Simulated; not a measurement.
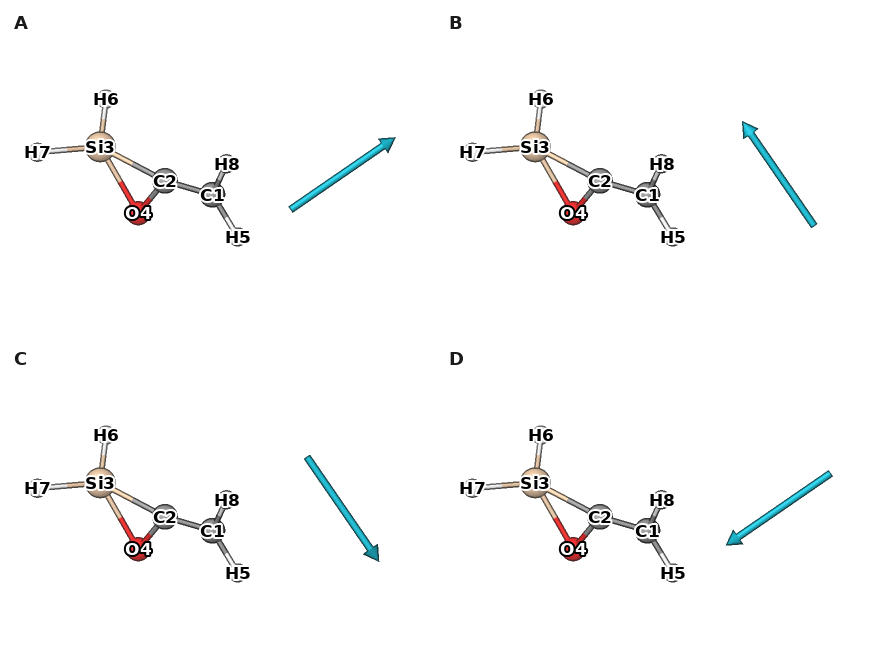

The same molecule four times, each with an arrow. The geometry was computed by an optimisation with PBE0-D4/def2-TZVP. No frequency run is at hand to confirm it as a minimum. Method: RKS PBE0-D4/def2-TZVP.

### Which arrow points along the dipole moment, from the negative to the positive end?

B. The dipole moment is 2.03 D; it points from the side of H5 to the side of H6, H7 (the outermost atoms at the two ends).

Run time: the PBE0-D4/def2-TZVP run behind this (8 atoms in its input) took 27 s of wall time on 2 threads of Arm Neoverse V1. The host was shared with other jobs. The program was a development build.
